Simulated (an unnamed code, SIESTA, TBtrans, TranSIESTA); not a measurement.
# Al(111) with the stacking steps - - -: electron transport, part 3 of 4

A study of how the conductance of Al(111) with the stacking steps - - - changes with the level of theory. The current runs along the third cell vector; the first and last atoms are layers of the leads.

SIESTA 5.4.2, TranSIESTA 5.4.2, TBtrans 5.4.2 and the unnamed code; PBE, numerical atomic orbitals (DZP), PseudoDojo norm-conserving files converted to PSML; other levels are named step by step (the session's first sound run).

So far, transmission at the Fermi level: step 4 (transmission at zero bias, case PBE, DZP) 1.01; step 5 (unnamed code, PBE, case plane waves) 1.03. Also open channels of the lead: step 4 1.30.

### Step 6. The junction at zero bias, case basis DZ

This step: PBE, numerical atomic orbitals (DZ), PseudoDojo norm-conserving files converted to PSML; open system by non-equilibrium Green functions (TranSIESTA 5.4.2).

Changed here: basis DZ. A smaller basis is cheaper as a rule and a larger one more complete; the conductance shows what that is worth. The electrode was run again at this level first.

Contents of DEV.fdf:

```
SystemLabel DEV
NumberOfAtoms 15
NumberOfSpecies 1
%block ChemicalSpeciesLabel
  1 13 Al
%endblock ChemicalSpeciesLabel
LatticeConstant 1.0 Ang
%block LatticeVectors
  2.856711 0.000000 0.000000
  1.428356 2.473985 0.000000
  0.000000 0.000000 34.987426
%endblock LatticeVectors
AtomicCoordinatesFormat Ang
%block AtomicCoordinatesAndAtomicSpecies
  0.000000 0.000000 1.166248 1
  1.428356 0.824662 3.498743 1
  2.856711 1.649323 5.831238 1
  0.000000 0.000000 8.163733 1
  1.428356 0.824662 10.496228 1
  2.856711 1.649323 12.828723 1
  1.428356 0.824662 15.161218 1
  0.000000 0.000000 17.493713 1
  2.856711 1.649323 19.826208 1
  0.000000 0.000000 22.158703 1
  1.428356 0.824662 24.491198 1
  2.856711 1.649323 26.823694 1
  0.000000 0.000000 29.156189 1
  1.428356 0.824662 31.488684 1
  2.856711 1.649323 33.821179 1
%endblock AtomicCoordinatesAndAtomicSpecies
XC.Functional GGA
XC.Authors PBE
PAO.BasisSize DZ
PAO.EnergyShift 0.01 Ry
PAO.SplitNorm 0.15
Mesh.Cutoff 250 Ry
ElectronicTemperature 300 K
Spin non-polarized
MaxSCFIterations 200
SCF.MustConverge true
SCF.DM.Tolerance 0.002
SCF.H.Tolerance 0.03 eV
TS.SCF.DM.Tolerance 0.0001
TS.SCF.H.Tolerance 2.205e-04 Ry
SCF.Mixer.Method Pulay
SCF.Mixer.Weight 0.05
SCF.Mixer.History 10
WriteMullikenPop 1
%block kgrid.MonkhorstPack
  10 0 0 0.0
  0 10 0 0.0
  0 0 2 0.0
%endblock kgrid.MonkhorstPack
%block TS.Elecs
  Left
  Right
%endblock TS.Elecs
%block TS.Elec.Left
  HS ELEC.TSHS
  DM-init bulk
  chemical-potential Left
  semi-inf-direction -A3
  electrode-position 1
  bulk true
  Eta 0.0001 eV
  Out-of-core true
  tbt.Out-of-core false
%endblock TS.Elec.Left
%block TS.Elec.Right
  HS ELEC.TSHS
  DM-init bulk
  chemical-potential Right
  semi-inf-direction +A3
  electrode-position end -1
  bulk true
  Eta 0.0001 eV
  Out-of-core true
  tbt.Out-of-core false
%endblock TS.Elec.Right
%block TS.ChemPots
  Left
  Right
%endblock TS.ChemPots
%block TS.ChemPot.Left
  mu V/2
  contour.eq
    begin
      C-Left
      T-Left
    end
%endblock TS.ChemPot.Left
%block TS.Contour.C-Left
  part circle
  from -30.0 eV + V/2 to -10 kT + V/2
  points 25
  method g-legendre
%endblock TS.Contour.C-Left
%block TS.Contour.T-Left
  part tail
  from prev to inf
  points 10
  method g-fermi
%endblock TS.Contour.T-Left
%block TS.ChemPot.Right
  mu -V/2
  contour.eq
    begin
      C-Right
      T-Right
    end
%endblock TS.ChemPot.Right
%block TS.Contour.C-Right
  part circle
  from -30.0 eV - V/2 to -10 kT - V/2
  points 25
  method g-legendre
%endblock TS.Contour.C-Right
%block TS.Contour.T-Right
  part tail
  from prev to inf
  points 10
  method g-fermi
%endblock TS.Contour.T-Right
TS.Elecs.Neglect.Principal true
TS.Contours.Eq.Pole 2.5 eV
%block TS.Contours.nEq
  neq
%endblock TS.Contours.nEq
%block TS.Contour.nEq.neq
  part line
  from -|V|/2 - 5 kT to |V|/2 + 5 kT
  delta 0.02 eV
  method mid-rule
%endblock TS.Contour.nEq.neq
Diag.ParallelOverK true
SaveElectrostaticPotential true
DM.UseSaveDM true
SolutionMethod transiesta
TS.Voltage 0 eV
TS.SCF.dQ.Converge false
TS.Contours.nEq.Eta 0.005 eV
```

On the command line:

```
OMP_NUM_THREADS=1 mpirun -n 4 siesta DEV.fdf > dz.scf0.out
```

Output:

```text
[...]
initatomlists: Number of atoms, orbitals, and projectors:     15   120   270
siesta: k-grid: Number of k-points = 116
ts: Voltage                                         =    0.0000 Volts
Attempting to read DM, EDM from TSDE file... Failed...
Attempting to read DM from file... Failed...
InitMesh: MESH = 24 x 24 x 360 = 207360
[...]
iscf     Eharris(eV)        E_KS(eV)     FreeEng(eV)     dDmax    Ef(eV) dHmax(eV)
[...]
ts-scf:   33    -1147.947048    -1147.945226    -1147.945226  0.000352 -4.352113  0.008791
[...]
ts-scf:   35    -1147.947678    -1147.947848    -1147.947848  0.000102 -4.352113  0.001682
ts-q:    27.175     9.179    -0.169     9.179    -0.180  0.410E-02
ts-scf:   36    -1147.948366    -1147.948106    -1147.948106  0.000031 -4.352113  0.001272
[...]
SCF Convergence by DM+H criterion
max |DM_out - DM_in|         :     0.0000311492
max |H_out - H_in|      (eV) :     0.0012719100
     Q(TS) - Q(dev)          :     0.0041005138
SCF cycle converged after 36 iterations
Total charge                  [Q]  :     45.00410
Excess charge                [dQ]  :  4.10051E-03
siesta:         Total =    -939.400662
siesta:         Fermi =      -4.352113
Job completed
```

The open region is not held to a fixed charge; it ends 0.0041 electron over neutrality, which is small.

### Step 7. Transmission at zero bias, case basis DZ

This step: PBE, numerical atomic orbitals (DZ), PseudoDojo norm-conserving files converted to PSML; open system by non-equilibrium Green functions (TBtrans 5.4.2).

Contents of TBT.fdf:

```
TS.Voltage 0 eV
%block TBT.k
  18 0 0 0.0
  0 18 0 0.0
  0 0 1 0.0
%endblock TBT.k
%block TBT.Contour.line
  from -1.02 eV to 1.02 eV
  delta 0.04 eV
  method mid-rule
%endblock TBT.Contour.line
TBT.T.Bulk true
TBT.DOS.Gf true
TBT.T.Eig 0
TBT.Elecs.Eta 0.0001 eV
%include DEV.fdf
```

On the command line:

```
OMP_NUM_THREADS=1 mpirun -n 4 tbtrans TBT.fdf > dz.tbt0.out
```

Output:

```text
[set-up: chosen lines alone; mixer, timer, moment and ruler lines and repeats of a warning are left out throughout]
                           *  WELCOME TO TBtrans  *
reinit: Reading from file TBT.fdf
reinit: System Label: DEV
tbt: Number of transport k-points = 164
tbt: Electronic temperature (reference)             =  300.0000 K
tbt: No applied bias
tbt:           >> Electrodes <<
tbt: >> Left
tbt:   Chemical shift                               =    0.000000 eV
tbt:   Electronic temperature                       =  300.000000 K
[...]
Overlap          :  S(20,3916)|@R=2 =   0.00
 Right principal cell is extending out with 54 elements:
    Atom 1 connects with atom 3
    Orbital 4 connects with orbital 20
    Hamiltonian value: |H(4,6044)|@R=-2 =  0.399E-07 eV
    Overlap          :  S(4,6044)|@R=-2 =   0.00
Region (9): [A]-device
  [ 4 -- 12 ]
  [ 1 -- 3 ]
  [ 4 -- 7 ]
  [ 13 -- 15 ]
  [ 9 -- 12 ]
Region (3): [TRI] device region
tbt: Estimated file size of DEV.TBT.nc: 3.934 MB
[...]
Currents (ensure entire Fermi function window):
Left -> Right, V [V] / I [A]:  0.00000     V /  0.00000     A
Left -> Right, V [V] / P [W]:  0.00000     V /  0.00000     W
```

One spin. The transmission by energy, zero at the Fermi level:

| energy (eV) | transmission |
| --- | --- |
| -1.000 | 0.867 |
| -0.840 | 0.942 |
| -0.760 | 0.959 |
| -0.680 | 0.958 |
| -0.520 | 0.890 |
| -0.400 | 0.930 |
| -0.240 | 1.03 |
| -0.080 | 1.02 |
| 0.000 | 0.973 |
| 0.080 | 0.980 |
| 0.240 | 1.07 |
| 0.400 | 1.14 |
| 0.480 | 1.20 |
| 0.520 | 1.20 |
| 0.680 | 1.19 |
| 0.840 | 1.20 |
| 1.000 | 1.26 |

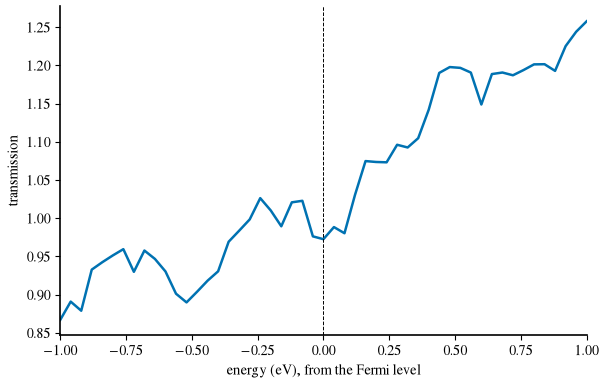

Transmission, plotted against energy.

The conductance is 0.984 G0, 5.1 % under that of the case PBE, DZP. Per area that is a resistance of 9.3e-4 Ω µm², or 0.253 fΩ m² once the contact resistance of the lead's 1.353 channels (thermal mean) is taken off.

### Step 8. Self-consistent junction, 0 V, case basis SZP

This step: PBE, numerical atomic orbitals (SZP), PseudoDojo norm-conserving files converted to PSML; open system by non-equilibrium Green functions (TranSIESTA 5.4.2).

Changed here: basis SZP. A smaller basis is cheaper as a rule and a larger one more complete; the conductance shows what that is worth. The electrode was run again at this level first.

DEV.fdf: that of step 6 with these lines changed.

```diff
@@ -32,3 +32,3 @@
 XC.Authors PBE
-PAO.BasisSize DZ
+PAO.BasisSize SZP
 PAO.EnergyShift 0.01 Ry
```

On the command line:

```
OMP_NUM_THREADS=1 mpirun -n 4 siesta DEV.fdf > szp.scf0.out
```

Output:

```text
[...]
initatomlists: Number of atoms, orbitals, and projectors:     15   135   270
siesta: k-grid: Number of k-points = 116
ts: Voltage                                         =    0.0000 Volts
Attempting to read DM, EDM from TSDE file... Failed...
Attempting to read DM from file... Failed...
InitMesh: MESH = 24 x 24 x 360 = 207360
[...]
iscf     Eharris(eV)        E_KS(eV)     FreeEng(eV)     dDmax    Ef(eV) dHmax(eV)
[...]
ts-scf:   10    -1139.055125    -1139.053853    -1139.053853  0.000090 -4.815774  0.011189
[...]
ts-scf:   12    -1139.052181    -1139.054939    -1139.054939  0.000052 -4.815774  0.003566
ts-q:    26.393     8.388     0.609     8.388     0.610 -0.300E-03
ts-scf:   13    -1139.055092    -1139.055012    -1139.055012  0.000004 -4.815774  0.001235
[...]
SCF Convergence by DM+H criterion
max |DM_out - DM_in|         :     0.0000044226
max |H_out - H_in|      (eV) :     0.0012349961
     Q(TS) - Q(dev)          :    -0.0002996336
SCF cycle converged after 13 iterations
Total charge                  [Q]  :     44.99970
Excess charge                [dQ]  : -2.99634E-04
siesta:         Total =    -940.536398
siesta:         Fermi =      -4.815774
Job completed
```

The open region is not held to a fixed charge; it ends 3.0e-4 electron under neutrality, which is small.

### Step 9. Transmission at zero bias, case basis SZP

This step: PBE, numerical atomic orbitals (SZP), PseudoDojo norm-conserving files converted to PSML; open system by non-equilibrium Green functions (TBtrans 5.4.2).

TBT.fdf is that of step 7.

On the command line:

```
OMP_NUM_THREADS=1 mpirun -n 4 tbtrans TBT.fdf > szp.tbt0.out
```

Output:

```text
[set-up: chosen lines alone; mixer, timer, moment and ruler lines and repeats of a warning are left out throughout]
                           *  WELCOME TO TBtrans  *
reinit: Reading from file TBT.fdf
reinit: System Label: DEV
tbt: Number of transport k-points = 164
tbt: Electronic temperature (reference)             =  300.0000 K
tbt: No applied bias
tbt:           >> Electrodes <<
tbt: >> Left
tbt:   Chemical shift                               =    0.000000 eV
tbt:   Electronic temperature                       =  300.000000 K
[...]
Overlap          :  S(25,4408)|@R=2 =   0.00
 Right principal cell is extending out with 384 elements:
    Atom 1 connects with atom 3
    Orbital 7 connects with orbital 25
    Hamiltonian value: |H(7,6802)|@R=-2 =  0.108E-06 eV
    Overlap          :  S(7,6802)|@R=-2 =   0.00
Region (9): [A]-device
  [ 4 -- 12 ]
  [ 1 -- 3 ]
  [ 4 -- 7 ]
  [ 13 -- 15 ]
  [ 9 -- 12 ]
Region (3): [TRI] device region
tbt: Estimated file size of DEV.TBT.nc: 4.413 MB
[...]
Currents (ensure entire Fermi function window):
Left -> Right, V [V] / I [A]:  0.00000     V /  0.00000     A
Left -> Right, V [V] / P [W]:  0.00000     V /  0.00000     W
```

One spin. The transmission by energy, zero at the Fermi level:

| energy (eV) | transmission |
| --- | --- |
| -1.000 | 0.935 |
| -0.880 | 0.937 |
| -0.760 | 1.02 |
| -0.720 | 1.03 |
| -0.640 | 1.01 |
| -0.520 | 0.971 |
| -0.440 | 0.993 |
| -0.400 | 0.988 |
| -0.280 | 0.947 |
| -0.160 | 1.00 |
| -0.120 | 1.05 |
| -0.040 | 1.03 |
| 0.000 | 1.01 |
| 0.040 | 1.03 |
| 0.160 | 1.08 |
| 0.280 | 1.13 |
| 0.400 | 1.17 |
| 0.520 | 1.21 |
| 0.640 | 1.23 |
| 0.720 | 1.25 |
| 0.760 | 1.23 |
| 0.880 | 1.24 |
| 1.000 | 1.21 |

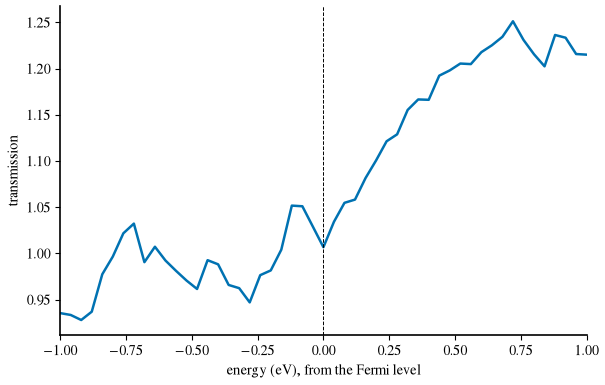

Transmission against energy.

The conductance is 1.03 G0, 0.91 % under that of the case PBE, DZP. Per area that is a resistance of 8.9e-4 Ω µm², or 0.203 fΩ m² once the contact resistance of the lead's 1.330 channels (thermal mean) is taken off.

### Step 10. Self-consistent junction, 0 V, case functional LDA

This step: LDA, numerical atomic orbitals (DZP), PseudoDojo norm-conserving files converted to PSML; open system by non-equilibrium Green functions (TranSIESTA 5.4.2).

Changed here: functional LDA. The functional moves the levels of the channel against the Fermi level. The electrode was run again at this level first.

DEV.fdf: that of step 8 with these lines changed.

```diff
@@ -30,5 +30,5 @@
 %endblock AtomicCoordinatesAndAtomicSpecies
-XC.Functional GGA
-XC.Authors PBE
-PAO.BasisSize SZP
+XC.Functional LDA
+XC.Authors PW92
+PAO.BasisSize DZP
 PAO.EnergyShift 0.01 Ry
```

On the command line:

```
OMP_NUM_THREADS=1 mpirun -n 4 siesta DEV.fdf > lda.scf0.out
```

Output:

```text
[...]
initatomlists: Number of atoms, orbitals, and projectors:     15   195   270
siesta: k-grid: Number of k-points = 116
ts: Voltage                                         =    0.0000 Volts
Attempting to read DM, EDM from TSDE file... Failed...
Attempting to read DM from file... Failed...
InitMesh: MESH = 24 x 24 x 360 = 207360
[...]
iscf     Eharris(eV)        E_KS(eV)     FreeEng(eV)     dDmax    Ef(eV) dHmax(eV)
[...]
ts-scf:   15    -1163.502564    -1163.501371    -1163.501371  0.000042 -5.011389  0.004728
[...]
ts-scf:   17    -1163.499067    -1163.501095    -1163.501095  0.000027 -5.011389  0.005494
ts-q:    26.034     8.038     0.967     8.038     0.961  0.613E-03
ts-scf:   18    -1163.501201    -1163.501147    -1163.501147  0.000028 -5.011389  0.001500
[...]
SCF Convergence by DM+H criterion
max |DM_out - DM_in|         :     0.0000275931
max |H_out - H_in|      (eV) :     0.0015003068
     Q(TS) - Q(dev)          :     0.0006133677
SCF cycle converged after 18 iterations
Total charge                  [Q]  :     45.00061
Excess charge                [dQ]  :  6.13368E-04
siesta:         Total =    -963.000140
siesta:         Fermi =      -5.011389
Job completed
```

The open region is not held to a fixed charge; it ends 6.1e-4 electron over neutrality, which is small.

### Step 11. T(E) at 0 V, case functional LDA

This step: LDA, numerical atomic orbitals (DZP), PseudoDojo norm-conserving files converted to PSML; open system by non-equilibrium Green functions (TBtrans 5.4.2).

TBT.fdf is that of step 9.

On the command line:

```
OMP_NUM_THREADS=1 mpirun -n 4 tbtrans TBT.fdf > lda.tbt0.out
```

Output:

```text
[set-up: chosen lines alone; mixer, timer, moment and ruler lines and repeats of a warning are left out throughout]
                           *  WELCOME TO TBtrans  *
reinit: Reading from file TBT.fdf
reinit: System Label: DEV
tbt: Number of transport k-points = 164
tbt: Electronic temperature (reference)             =  300.0000 K
tbt: No applied bias
tbt:           >> Electrodes <<
tbt: >> Left
tbt:   Chemical shift                               =    0.000000 eV
tbt:   Electronic temperature                       =  300.000000 K
[...]
Overlap          :  S(37,6368)|@R=2 =   0.00
 Right principal cell is extending out with 384 elements:
    Atom 1 connects with atom 3
    Orbital 11 connects with orbital 37
    Hamiltonian value: |H(11,9826)|@R=-2 =  0.647E-07 eV
    Overlap          :  S(11,9826)|@R=-2 =   0.00
Region (9): [A]-device
  [ 4 -- 12 ]
  [ 1 -- 3 ]
  [ 4 -- 7 ]
  [ 13 -- 15 ]
  [ 9 -- 12 ]
Region (3): [TRI] device region
tbt: Estimated file size of DEV.TBT.nc: 6.328 MB
[...]
Currents (ensure entire Fermi function window):
Left -> Right, V [V] / I [A]:  0.00000     V /  0.00000     A
Left -> Right, V [V] / P [W]:  0.00000     V /  0.00000     W
```

One spin. Transmission against energy, zero at the Fermi level:

| energy (eV) | transmission |
| --- | --- |
| -1.000 | 0.951 |
| -0.880 | 0.959 |
| -0.760 | 1.02 |
| -0.680 | 1.05 |
| -0.640 | 1.03 |
| -0.520 | 0.988 |
| -0.400 | 0.984 |
| -0.280 | 1.04 |
| -0.160 | 1.05 |
| -0.120 | 1.09 |
| -0.040 | 1.04 |
| 0.000 | 1.05 |
| 0.040 | 1.05 |
| 0.160 | 1.10 |
| 0.280 | 1.16 |
| 0.400 | 1.23 |
| 0.520 | 1.21 |
| 0.640 | 1.23 |
| 0.760 | 1.24 |
| 0.800 | 1.26 |
| 0.880 | 1.24 |
| 1.000 | 1.23 |

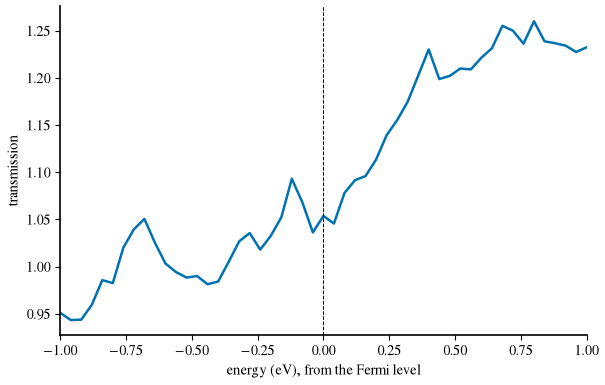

Transmission against energy.

The conductance is 1.05 G0, 1.6 % over that of the case PBE, DZP. Per area that is a resistance of 8.7e-4 Ω µm², or 0.188 fΩ m² once the contact resistance of the lead's 1.343 channels (thermal mean) is taken off.

### Step 12. Self-consistent junction, 0 V, case basis SZ

This step: PBE, numerical atomic orbitals (SZ), PseudoDojo norm-conserving files converted to PSML; open system by non-equilibrium Green functions (TranSIESTA 5.4.2).

Changed here: basis SZ. A smaller basis is cheaper as a rule and a larger one more complete; the conductance shows what that is worth. The electrode was run again at this level first.

DEV.fdf: that of step 10 with these lines changed.

```diff
@@ -30,5 +30,5 @@
 %endblock AtomicCoordinatesAndAtomicSpecies
-XC.Functional LDA
-XC.Authors PW92
-PAO.BasisSize DZP
+XC.Functional GGA
+XC.Authors PBE
+PAO.BasisSize SZ
 PAO.EnergyShift 0.01 Ry
```

On the command line:

```
OMP_NUM_THREADS=1 mpirun -n 4 siesta DEV.fdf > sz.scf0.out
```

Output:

```text
[...]
initatomlists: Number of atoms, orbitals, and projectors:     15    60   270
siesta: k-grid: Number of k-points = 116
ts: Voltage                                         =    0.0000 Volts
Attempting to read DM, EDM from TSDE file... Failed...
Attempting to read DM from file... Failed...
InitMesh: MESH = 24 x 24 x 360 = 207360
[...]
iscf     Eharris(eV)        E_KS(eV)     FreeEng(eV)     dDmax    Ef(eV) dHmax(eV)
[...]
ts-scf:   10    -1145.883449    -1145.883886    -1145.883886  0.000213 -3.999104  0.017418
[...]
ts-scf:   12    -1145.882328    -1145.884016    -1145.884016  0.000275 -3.999104  0.001651
ts-q:    26.921     8.912     0.080     8.912     0.084 -0.231E-02
ts-scf:   13    -1145.883707    -1145.883864    -1145.883864  0.000013 -3.999104  0.000737
[...]
SCF Convergence by DM+H criterion
max |DM_out - DM_in|         :     0.0000130120
max |H_out - H_in|      (eV) :     0.0007368764
     Q(TS) - Q(dev)          :    -0.0023133957
SCF cycle converged after 13 iterations
Total charge                  [Q]  :     44.99769
Excess charge                [dQ]  : -2.31340E-03
siesta:         Total =    -933.296802
siesta:         Fermi =      -3.999104
Job completed
```

The open region is not held to a fixed charge; it ends 0.0023 electron under neutrality, which is small.

### Step 13. Transmission at zero bias, case basis SZ

This step: PBE, numerical atomic orbitals (SZ), PseudoDojo norm-conserving files converted to PSML; open system by non-equilibrium Green functions (TBtrans 5.4.2).

TBT.fdf is that of step 11.

On the command line:

```
OMP_NUM_THREADS=1 mpirun -n 4 tbtrans TBT.fdf > sz.tbt0.out
```

Output:

```text
[set-up: chosen lines alone; mixer, timer, moment and ruler lines and repeats of a warning are left out throughout]
                           *  WELCOME TO TBtrans  *
reinit: Reading from file TBT.fdf
reinit: System Label: DEV
tbt: Number of transport k-points = 164
tbt: Electronic temperature (reference)             =  300.0000 K
tbt: No applied bias
tbt:           >> Electrodes <<
tbt: >> Left
tbt:   Chemical shift                               =    0.000000 eV
tbt:   Electronic temperature                       =  300.000000 K
[...]
Overlap          :  S(11,1959)|@R=2 =   0.00
 Right principal cell is extending out with 54 elements:
    Atom 1 connects with atom 3
    Orbital 3 connects with orbital 11
    Hamiltonian value: |H(3,3023)|@R=-2 =  0.399E-07 eV
    Overlap          :  S(3,3023)|@R=-2 =   0.00
Region (9): [A]-device
  [ 4 -- 12 ]
  [ 1 -- 3 ]
  [ 4 -- 7 ]
  [ 13 -- 15 ]
  [ 9 -- 12 ]
Region (3): [TRI] device region
tbt: Estimated file size of DEV.TBT.nc: 2.020 MB
[...]
Currents (ensure entire Fermi function window):
Left -> Right, V [V] / I [A]:  0.00000     V /  0.00000     A
Left -> Right, V [V] / P [W]:  0.00000     V /  0.00000     W
```

One spin. Transmission against energy, zero at the Fermi level:

| energy (eV) | transmission |
| --- | --- |
| -1.000 | 0.770 |
| -0.880 | 0.824 |
| -0.840 | 0.823 |
| -0.680 | 0.781 |
| -0.520 | 0.821 |
| -0.440 | 0.847 |
| -0.400 | 0.815 |
| -0.240 | 0.838 |
| -0.080 | 0.879 |
| 0.000 | 0.868 |
| 0.080 | 0.887 |
| 0.240 | 0.923 |
| 0.400 | 1.01 |
| 0.520 | 1.02 |
| 0.680 | 1.05 |
| 0.840 | 1.05 |
| 1.000 | 1.14 |

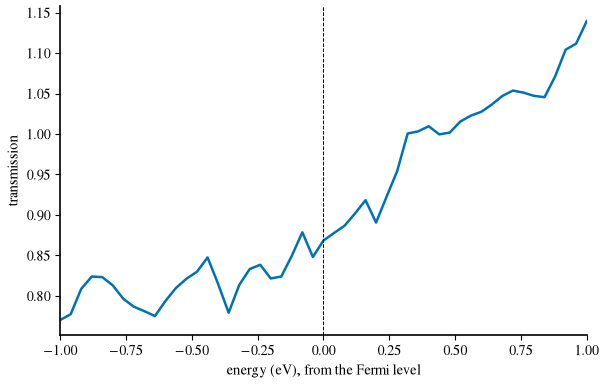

Transmission, plotted against energy.

The conductance is 0.868 G0, 16 % under that of the case PBE, DZP. Per area that is a resistance of 0.00105 Ω µm², or 0.363 fΩ m² once the contact resistance of the lead's 1.326 channels (thermal mean) is taken off.

[end of part 3 of 4]

[Logs are printed without paths, hosts, clocks, repeated set-up lines and the standing remarks that a program may print on its own settings, such as how far it seeks lower states.]

[Hosts, paths, dates, database ids (printed as entryN), source tags and the programs' standing remarks are cut or masked in the printed files.]

[The hand estimate by Mott's formula is printed only where it lies within 25 % of the full integral.]
